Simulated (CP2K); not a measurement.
# C3HFO (SMILES O=CC#CF) at GFN2-xTB

Aim: the vertical electron affinity of C3HFO at GFN2-xTB, from 2 runs. 

Program for the calculation: CP2K 2026.2.

3 further runs of the same task are left out: 1 that didn't finish, 2 set aside as unsound or not needed.

## 1. The molecule

C3HFO has 6 atoms, charge 0, and is taken as a singlet. SMILES: `O=CC#CF`. Geometry: relaxed at GFN2-xTB.

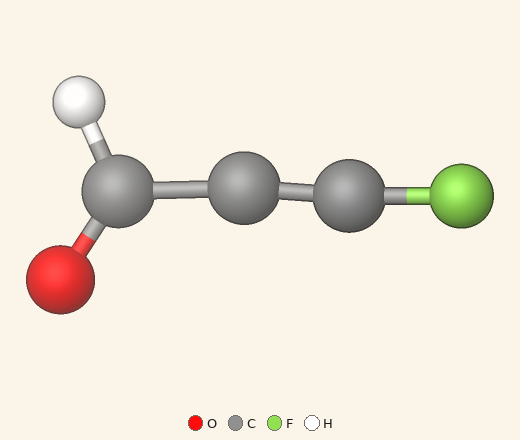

Viewed from a chosen angle; oxygen red, carbon grey, fluorine green, hydrogen white.

## 2. A single-point energy at GFN2-xTB

The input, run.inp:

```
&FORCE_EVAL
  METHOD QUICKSTEP
  &DFT
    &QS
      METHOD XTB
      EPS_DEFAULT 1.0E-10
      &XTB
        GFN_TYPE TBLITE
        &TBLITE
          METHOD GFN2
        &END TBLITE
        CHECK_ATOMIC_CHARGES F
      &END XTB
    &END QS
    &POISSON
      PERIODIC NONE
      POISSON_SOLVER ANALYTIC
    &END POISSON
    &SCF
      SCF_GUESS ATOMIC
      EPS_SCF 1.0E-07
      MAX_SCF 150
      ADDED_MOS 8
      &DIAGONALIZATION
        ALGORITHM STANDARD
      &END DIAGONALIZATION
      &MIXING
        METHOD DIRECT_P_MIXING
        ALPHA 0.4
      &END MIXING
    &END SCF
    &PRINT
      &MOMENTS
        PERIODIC F
        REFERENCE COM
        MAX_MOMENT 1
      &END MOMENTS
      &MO ON
        ENERGIES T
        OCCUPATION_NUMBERS T
        NDIGITS 6
        &EACH
          QS_SCF 0
        &END EACH
        ADD_LAST NUMERIC
      &END MO
      &HIRSHFELD OFF
      &END HIRSHFELD
    &END PRINT
  &END DFT
  &SUBSYS
    &CELL
      ABC 13.2 14.7 16.3
      PERIODIC NONE
    &END CELL
    &COORD
      O      0.560230    -1.518670     1.269350
      C     -0.011080    -0.492310     1.031790
      C     -0.022030     0.162490    -0.242310
      C      0.032730     0.620230    -1.351560
      F      0.037860     1.173880    -2.500670
      H     -0.597700     0.054370     1.793400
    &END COORD
    &TOPOLOGY
      &CENTER_COORDINATES
      &END CENTER_COORDINATES
    &END TOPOLOGY
  &END SUBSYS
&END FORCE_EVAL
&GLOBAL
  PROJECT_NAME run
  RUN_TYPE ENERGY
  PRINT_LEVEL MEDIUM
&END GLOBAL
```

The run is started by

```
OMP_NUM_THREADS=1 cp2k.psmp -i run.inp > run.out 2>&1
```

What it wrote:

```text
CP2K| version string:                                       CP2K version 2026.2
[...]
 GLOBAL| Method name                                                        CP2K
[...]
 GLOBAL| Run type                                                         ENERGY
[...]
                             - Atoms:                                          6
[...]
                             - Spherical basis functions:                     21
[...]
 Number of electrons:                                                         26
[...]
  *** SCF run converged in    15 steps ***
[...]
  Fermi energy:                                                -0.34265698739600
[...]
 TB_DIPOLE| Moment [Debye]         -0.91959803       1.45325177       0.01891352
 TB_DIPOLE| Derivative [a.u.]       0.00000000       0.00000000       0.00000000
[...]
 ENERGY| Total FORCE_EVAL ( QS ) energy [hartree]            -15.615546605373911
[...]
```

Run time: 1.3 s. Hardware: 1 thread of Intel Xeon Platinum 8259CL at 2.50GHz (Skylake/Cascade Lake), shared host; peak memory 0.19 GiB.

## 3. The doublet anion, same level

The input, molecule.inp:

```
&force_eval
  method QS
  &dft
    charge -1
    multiplicity 2
    uks T
    &qs
      method XTB
      eps_default 1.0E-10
      &xtb
        gfn_type TBLITE
        &tblite
          method GFN2
        &end tblite
        check_atomic_charges F
      &end xtb
    &end qs
    &poisson
      periodic NONE
      poisson_solver ANALYTIC
    &end poisson
    &scf
      scf_guess ATOMIC
      eps_scf 1.0E-07
      max_scf 150
      added_mos 8
      &diagonalization
        algorithm STANDARD
      &end diagonalization
      &mixing
        method DIRECT_P_MIXING
        alpha 0.4
      &end mixing
    &end scf
    &print
      &moments
        periodic F
        reference COM
        max_moment 1
      &end moments
      &mo ON
        energies T
        occupation_numbers T
        ndigits 6
        &each
          qs_scf 0
        &end each
        add_last NUMERIC
      &end mo
      &hirshfeld OFF
      &end hirshfeld
    &end print
  &end dft
  &subsys
    &cell
      abc 13.2 14.7 16.3
      periodic NONE
    &end cell
    &coord
      O      0.560230    -1.518670     1.269350
      C     -0.011080    -0.492310     1.031790
      C     -0.022030     0.162490    -0.242310
      C      0.032730     0.620230    -1.351560
      F      0.037860     1.173880    -2.500670
      H     -0.597700     0.054370     1.793400
    &end coord
    &topology
      &center_coordinates
      &end center_coordinates
    &end topology
  &end subsys
&end force_eval
&global
  project molecule
  run_type ENERGY
  print_level MEDIUM
&end global
```

The run is started by

```
OMP_NUM_THREADS=1 cp2k.psmp -i molecule.inp -o molecule.out
```

What it wrote:

```text
CP2K| version string:                                       CP2K version 2026.2
[...]
 GLOBAL| Method name                                                        CP2K
[...]
 GLOBAL| Run type                                                         ENERGY
[...]
                             - Atoms:                                          6
[...]
                             - Spherical basis functions:                     21
[...]
 Number of electrons:                                                         14
[...]
  *** SCF run converged in    17 steps ***
[...]
  Fermi energy:                                                -0.01607641278483
[...]
 TB_DIPOLE| Moment [Debye]         -0.66035485       2.53054465      -2.97680414
 TB_DIPOLE| Derivative [a.u.]       0.00000000       0.00000000       0.00000000
[...]
 ENERGY| Total FORCE_EVAL ( QS ) energy [hartree]            -15.782243340335933
[...]
```

Run time: 1.4 s. Hardware: 1 thread of Intel Xeon Platinum 8259CL at 2.50GHz (Skylake/Cascade Lake), shared host; peak memory 0.19 GiB.

## 4. Summary of results

Level: GFN2-xTB.

| quantity | value |
| --- | --- |
| singlet C3HFO: total energy | -15.61555 Eh |
| singlet C3HFO: dipole moment (from atomic charges alone) | 1.72 D |
| singlet C3HFO: HOMO energy | -11.79 eV |
| singlet C3HFO: LUMO energy | -8.43 eV |
| singlet C3HFO: HOMO–LUMO gap | 3.37 eV |
| doublet anion: total energy | -15.78224 Eh |
| doublet anion: HOMO energy (highest over α and β) | -0.65 eV |
| doublet anion: LUMO energy (lowest over α and β) | -0.23 eV |
| vertical electron affinity (to the doublet anion) | 4.536 eV |

What this shows: At fixed nuclei the extra electron is bound by 4.54 eV (438 kJ/mol). A minimal valence basis can't be trusted even for the sign of an electron affinity. No empirical shift is applied, and without it xTB methods put this difference several eV too high. The dipole (singlet C3HFO) comes from point charges on the atoms alone, without atomic dipoles, so it is partial.
